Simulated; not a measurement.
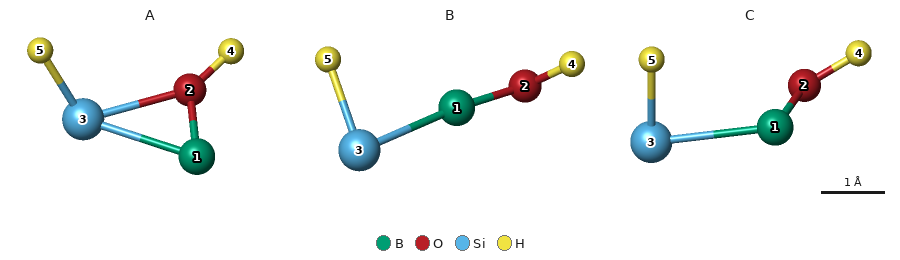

3 geometries from one relaxation of BSiH2O (multiplicity 2), in shuffled order. Style: ball-and-stick. Shown at a tilt.

All numbers below come from an electronic-structure code, UKS PBE-D4/def2-SVP. Settings: force threshold 0.03 eV/Å; at most 250 steps.

Order the frames from highest to lowest energy.

Answer. A, C, B. They are steps 0, 6, 14, at +70.5 kcal/mol, +31.2 kcal/mol relative to the last. The largest move after the best rigid fit is that of B1, 1.17 Å. Largest moves by element: B 1.17 Å, Si 1.03 Å, H 0.78 Å, O 0.75 Å. Among the contacts that change: O2–Si3 1.789 → 3.245 Å, Si3–H5 1.480 → 1.556 Å, B1–Si3 1.981 → 1.931 Å, B1–O2 1.297 → 1.317 Å. Bonds break: O2–Si3 (1.79 → 3.24 Å). Among the angles between lasting bonds that change: O2–B1–Si3 62.1° → 174.6°, B1–Si3–H5 122.4° → 82.1°, B1–O2–H4 131.6° → 118.5°. Over 13 accepted moves (14 points after the start) the energy falls by 70.5 kcal/mol. Largest force component: 4.8 eV/Å at the start, 0.022 eV/Å at the end. The line search rejected the trial step at point 12 of the run, counted from 0.

Cost: the run behind this (5 atoms in its input) took 6.5 s on 2 threads of AMD EPYC 9B45. Command: `dft run in.yaml --threads 2 --pin off --events-out ev --progress --plain --max-ram 4352MiB`. The host was shared, so the time is rough. The program was a development build.
